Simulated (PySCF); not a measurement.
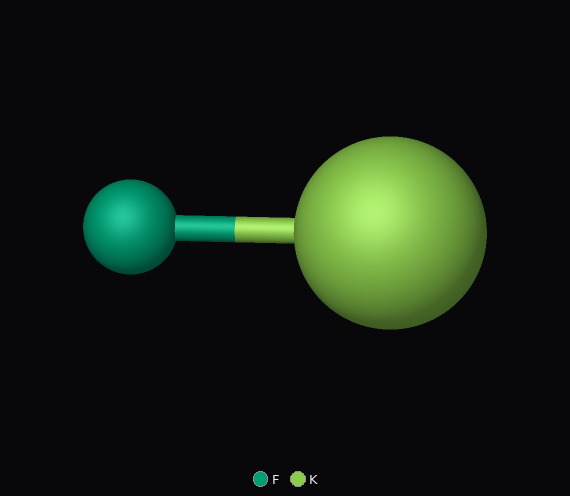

The geometry was computed by an optimisation with GFN2-xTB. No frequency run is at hand to confirm it as a minimum. Properties computed with CAM-B3LYP/def2-SVPD, gas phase (PySCF 2.14.0). Excitations: vertical, linear response.

What is the mean static polarisability?

15.3 bohr³.

Estimate the lowest vertical singlet excitation.

5.07 eV.

Estimate the HOMO energy (Kohn–Sham orbital).

−8.18 eV.

Estimate the LUMO energy (Kohn–Sham orbital).

−0.64 eV.

The geometry is semi-empirical. Around K such bond lengths and angles can be off by a tenth of an ångström or more and by several degrees, and values that hang on the shape move with them.

Time and hardware: the TDDFT CAM-B3LYP/def2-SVPD run behind this (2 atoms in its input) needed 1 s on one thread (processor not recorded).
